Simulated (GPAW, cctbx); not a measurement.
# Structure factors of Li₂Se by PBE, LDA and revPBE

Li₂Se (space group Fm3̄m, No. 225); a = 6.024 Å. The same cell was run with PBE, LDA and revPBE in GPAW, and the bars show how far three structure factors of the conventional cell lie from those by PBE. The geometry is the one relaxed with PBE. Core electrons are frozen as in free atoms.

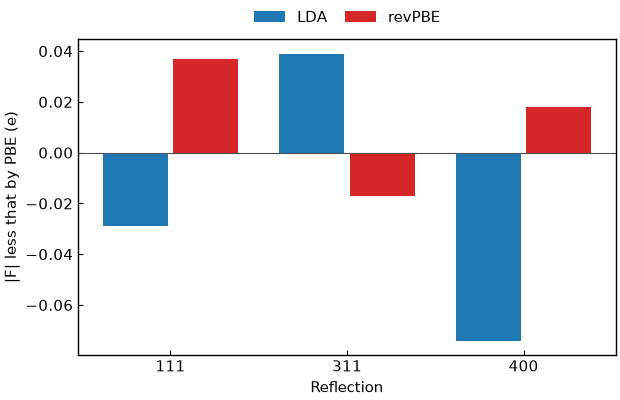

| functional | F(111) (e) | F(311) (e) | F(400) (e) |
| --- | --- | --- | --- |
| PBE | 118.897 | 95.931 | 100.124 |
| LDA | 118.868 | 95.970 | 100.050 |
| revPBE | 118.934 | 95.914 | 100.142 |

The largest difference is −0.074 e, by LDA on 400. For comparison, bonding itself changes |F| of 400 by −0.310 e with PBE, so the choice of functional is a small correction to it.

Unless a measurement is named, the values are calculated.

Measured cost of the runs behind these results (Li2Se), all on 1 thread of Intel Xeon at 2.80GHz (Skylake/Cascade Lake), shared host:

| program | run | level | atoms | k-mesh | cutoff | runs | wall time |
| --- | --- | --- | --- | --- | --- | --- | --- |
| GPAW | SCF and density | PBE | 3 | 6×6×6 | 550 eV | 1 | 12 s |
| cctbx | structure factors | – | – | – | – | 3 | 0.36 to 0.42 s each |
| GPAW | SCF and density | LDA | 3 | 6×6×6 | 550 eV | 1 | 10 s |
| GPAW | SCF and density | revPBE | 3 | 6×6×6 | 550 eV | 1 | 11 s |

Each time is that of one step. Some steps read the files of earlier runs, which need not all be listed here.
